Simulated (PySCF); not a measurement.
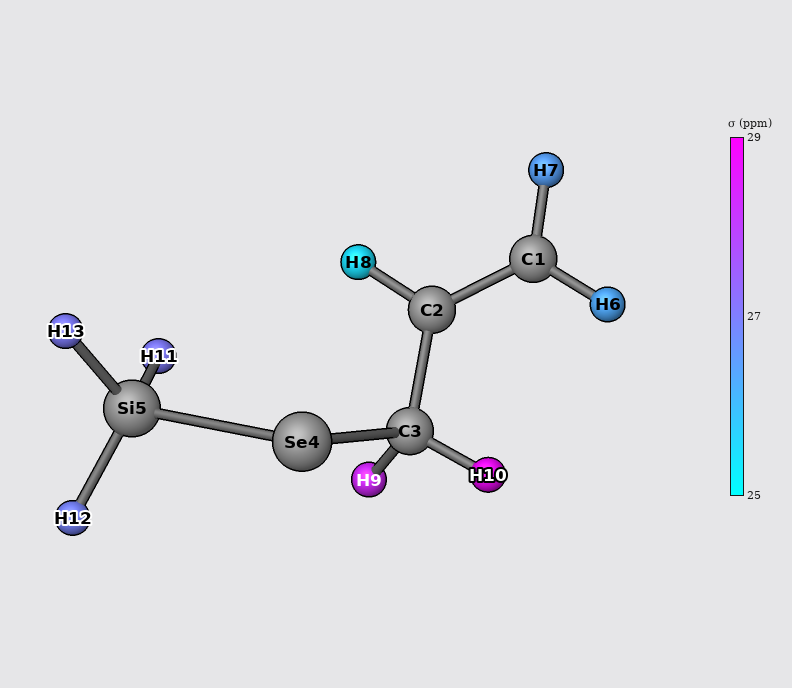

Atoms are coloured by their isotropic NMR shieldings (H only, the others grey). Computed geometry: GFN2-xTB optimisation. No frequency run is at hand to confirm it as a minimum. Properties computed with GIAO PBE0/pcSseg-1 NMR shielding, non-relativistic, gas phase (PySCF 2.14.0).

List the isotropic NMR shieldings of the H atoms.

```tsv
atom	σ (ppm)
H6	26.28
H7	26.42
H8	25.46
H9	28.34
H10	28.83
H11	27.05
H12	26.90
H13	27.03
```

The geometry is semi-empirical. Around Se, Si such bond lengths and angles can be off by a tenth of an ångström or more and by several degrees, and values that hang on the shape move with them.

Run time: the PBE0/pcSseg-1 NMR shielding run behind this (13 atoms in its input) took 15 s of wall time on one thread of AMD EPYC 9R45, with a peak memory of 0.68 GiB. The host was shared with other jobs.
